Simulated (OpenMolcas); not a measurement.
Run report: Ag²⁺ complex, multiconfigurational calculation

- system: Ag²⁺ with 6 ligands (NCH; octahedron, 2.39 Å), with no charges around it.
- method: state-averaged SS-CASPT2, IPEA shift 0.25, imaginary shift 0.1 hartree, active space 9 electrons in the shell 4d, basis ANO-RCC-VDZP on the metal and ANO-RCC-VDZP on the ligands, DKH2 scalar Hamiltonian, spin-orbit coupling by RASSI with atomic mean-field integrals (OpenMolcas)

Summary:

| quantity | value |
| --- | --- |
| outcome | converged |
| energy of the lowest spin-free term | −5871.12225 hartree |
| energy of the lowest spin-orbit level | −5871.12403 hartree |
| CASPT2 correlation energy | −2.0295 hartree |
| largest spread among components of a term | 6.4 cm⁻¹ |
| lowest reference weight | 0.576 |
| hardware | 1 thread of Arm Neoverse V2, 24 GiB of memory available, shared host |
| wall time | 58 s |
| peak memory | 0.38 GiB |

Notes:

To bear in mind: orbital doublet at a regular site, Jahn-Teller distortion not allowed for; distances are set from ionic radii, not optimised.

Input:
```
&GATEWAY
Coord
19

Ag 0.0 0.0 0.0
N 2.390000 0.000000 0.000000
C 3.540000 0.000000 0.000000
H 4.610000 0.000000 0.000000
N 0.000000 2.390000 0.000000
C 0.000000 3.540000 0.000000
H 0.000000 4.610000 0.000000
N -2.390000 0.000000 0.000000
C -3.540000 0.000000 0.000000
H -4.610000 0.000000 0.000000
N 0.000000 -2.390000 0.000000
C 0.000000 -3.540000 0.000000
H 0.000000 -4.610000 0.000000
N 0.000000 0.000000 2.390000
C 0.000000 0.000000 3.540000
H 0.000000 0.000000 4.610000
N 0.000000 0.000000 -2.390000
C 0.000000 0.000000 -3.540000
H 0.000000 0.000000 -4.610000
Basis=Ag.ANO-RCC-VDZP,C.ANO-RCC-VDZP,H.ANO-RCC-VDZP,N.ANO-RCC-VDZP
Group=XYZ
NoMove
AngMom=0.0 0.0 0.0
AMFI
RICD
&SEWARD
&RASSCF
FileOrb=start.orb
Symmetry=1
Spin=2
nActEl=9 0 0
Inactive=30 30
Ras2=5 0
CIRoot=5 5 1
SDav=5
CIMx=300
Iter=150 100
PrWF=0.3
OrbListing=Nothing
MaxOrb=0
LevShft=1.0
>>> COPY $Project.JobIph JOB001
&RASSI
NrOfJobIphs=1 5
1 2 3 4 5
IphNames
JOB001
EJob
SpinOrbit
DIPRint=1.0
SOCoupling=1000.0
Subsets=2
Property=9
'ANGMOM' 1 'ANGMOM' 2 'ANGMOM' 3 'MLTPL  1' 1 'MLTPL  1' 2 'MLTPL  1' 3
'AMFI' 1 'AMFI' 2 'AMFI' 3
SOProperty=3
'ANGMOM' 1 'ANGMOM' 2 'ANGMOM' 3
>>> COPY JOB001 $Project.JobIph
&CASPT2
Multistate=5 1 2 3 4 5
NoMult
Frozen=15 15
IPEA=0.25
Imaginary=0.1
MaxIter=60
WThr=0.0 0.3 0.05
PrWF=0.5
NoMix
```

The file start.orb holds starting orbitals from an earlier step. A driver script formed the levels outside the program, from RASSI's spin-orbit matrix and the CASPT2 energies (for multi-state variants, the effective Hamiltonian), averaged over the components of each term or state. The log and the time are those of the CASPT2 step.

Launched with:
```bash
OMP_NUM_THREADS=1 MOLCAS_MEM=2457 MOLCAS_PROJECT=a pymolcas a.inp > a.log  # once for each step of the input, in one work folder
```

Log (extracts):
```
--- CASPT2 ---
Orbital specifications:
      -----------------------

      Symmetry species                           1   2
                                                ag  au
      Frozen orbitals                           15  15
      Inactive orbitals                         15  15
      Active orbitals                            5   0
      Secondary orbitals                        85  91
      Deleted orbitals                           0   0
      Number of basis functions                120 121
Type of calculation                        SS-CASPT2
      Fock operator                              state-specific
      IPEA shift                                 0.25
      Real shift                                 0.00
      Imaginary shift                            0.10
      The input orbitals will be transformed to quasi-canonical
Reference energy:       -5869.0927722660
      E2 (Non-variational):      -2.0262023104
      Shift correction:          -0.0032618350
      E2 (Variational):          -2.0294641454
      Total energy:           -5871.1222364114
      Residual norm:              0.0000005548
      Reference weight:           0.57616
      Contributions to the CASPT2 correlation energy
      Active & Virtual Only:         -0.1852901653
      One Inactive Excited:          -0.0798861937
      Two Inactive Excited:          -1.7610259513
Reference energy:       -5869.0927722660
      E2 (Non-variational):      -2.0262210212
      Shift correction:          -0.0032627074
      E2 (Variational):          -2.0294837287
      Total energy:           -5871.1222559946
      Residual norm:              0.0000006195
      Reference weight:           0.57614
      Contributions to the CASPT2 correlation energy
      Active & Virtual Only:         -0.1853092799
      One Inactive Excited:          -0.0798853784
      Two Inactive Excited:          -1.7610263630
::    CASPT2 Root  1     Total energy:  -5871.12223641
::    CASPT2 Root  2     Total energy:  -5871.12225599
::    CASPT2 Root  3     Total energy:  -5871.07370950
::    CASPT2 Root  4     Total energy:  -5871.07370950
::    CASPT2 Root  5     Total energy:  -5871.07368025
```

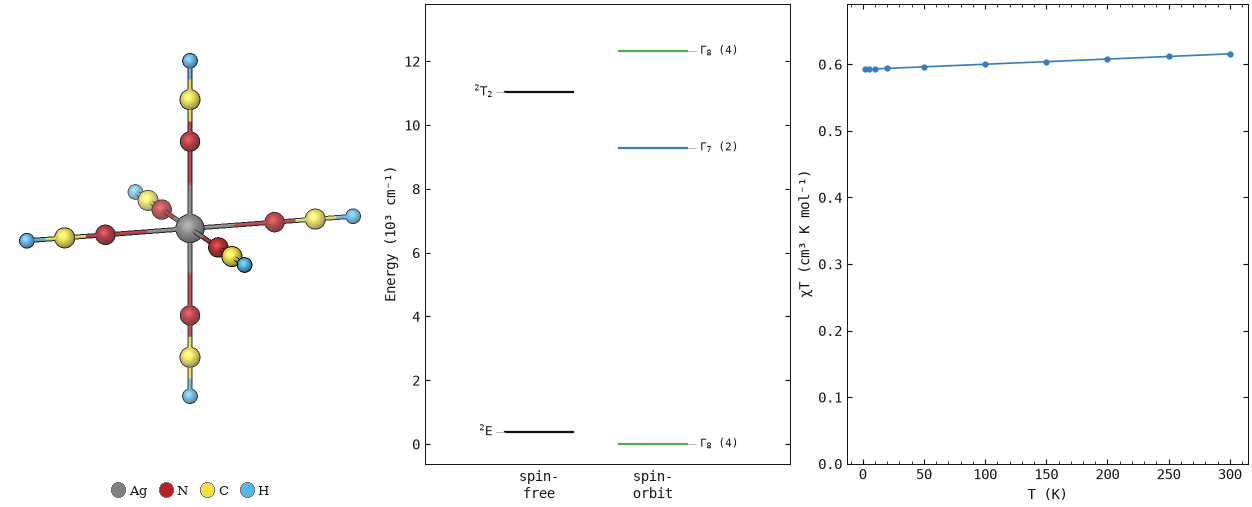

Figure 1. Ag²⁺ (4d⁹) with 6 ligands, HCN (bound by N), at 2.39 Å (arrangement: octahedron, Oh), and its levels and susceptibility. Labels give the representation in O, Td, D4 or D3 as the site allows (double group for half-integer spin) where it could be assigned and, in brackets, the degeneracy; spin-free states, where drawn, share the zero of the spin-orbit levels. Powder susceptibility by Van Vleck's formula. The ground level is Γ₈, 4-fold degenerate, 100 % from states of spin multiplicity 2. The next level lies at 9,290 cm⁻¹ (Γ₇). The lowest spin-free state is ²E, from the free-ion D term; of the same spin there follows at 10,700 cm⁻¹ (²T₂) above it. A ligand-field fit to the spin-free states gives |10Dq| = 10,700 cm⁻¹. χT is 0.592 cm³ K mol⁻¹ at 2 K and 0.616 at 300 K, an effective moment of 2.22 μB.
